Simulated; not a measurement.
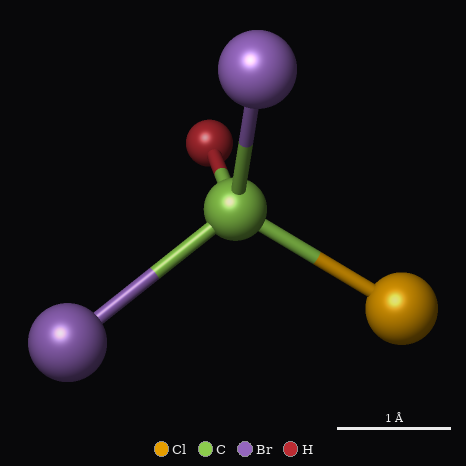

Starting geometry of the run.

Input:

```yaml
crystal:
  periodic: [false, false, false]
  atoms:
    - {symbol: Cl, position_ang: [-0.653944, 0.356493, 1.574626]}
    - {symbol: C, position_ang: [0.066471, 0.094289, 0.002685]}
    - {symbol: Br, position_ang: [1.219463, -1.450850, -0.001404]}
    - {symbol: Br, position_ang: [-1.270883, -0.021733, -1.381109]}
    - {symbol: H, position_ang: [0.688792, 0.948200, -0.236098]}
basis:
  gaussian: {orbitals: "6-31G*"}
hamiltonian: {xc: {name: PBE}, dispersion: d4}
md: {timestep: 2 fs, n_steps: 50, ensemble: nvt_langevin, temperature: 700, initial_velocities: maxwell_boltzmann, friction: 0.01, seed: 449}
```

It was started with:

```sh
dft run in.yaml --threads 4 --pin off --events-out ev --progress --plain --max-ram 10444MiB
```

Output (its end):

```
mean field -153624.01640654 eV, -5645.5784728421 hartree, gradient 2.7e-5 eV, S^2 0.000000; 1 other end points of the search recorded, 0 dependent functions left out
the calculation of the forces begins
reference -153624.01643433 eV, -5645.5784738634 hartree; 47, 47 occupied and 59, 59 virtual orbitals, 1142 factors
md step    50: t =   100.00 fs  T =   854.7 K  F+E_penalty+E_count = -153624.18813888 eV  E_kin = 0.552412 eV  (26 SCF iters, 5 dispersion substeps)
Total energy: -153624.18816667 eV, -5645.5847849103 hartree
Atom 0 at    -0.712290     0.500876     1.577537 Å, force    -0.122529    -0.357710    -0.367397 eV/Å
Atom 1 at    -0.200423     0.128087    -0.103907 Å, force     1.047091     0.340411     0.403172 eV/Å
Atom 2 at     1.150494    -1.396749    -0.160255 Å, force    -0.721160     0.437154     0.010510 eV/Å
Atom 3 at    -1.668299    -0.070808    -1.368504 Å, force     0.230987    -0.058720     0.243154 eV/Å
Atom 4 at     0.431477     0.994544    -0.380009 Å, force    -0.434390    -0.361135    -0.289438 eV/Å
Dipole moment:     0.043444     0.214571    -0.100094 e Å
```

The run converged.

Time and hardware: the run behind this (5 atoms in its input) needed 50 s on 4 threads of Arm Neoverse V1. The host was shared, and the program was a development build.
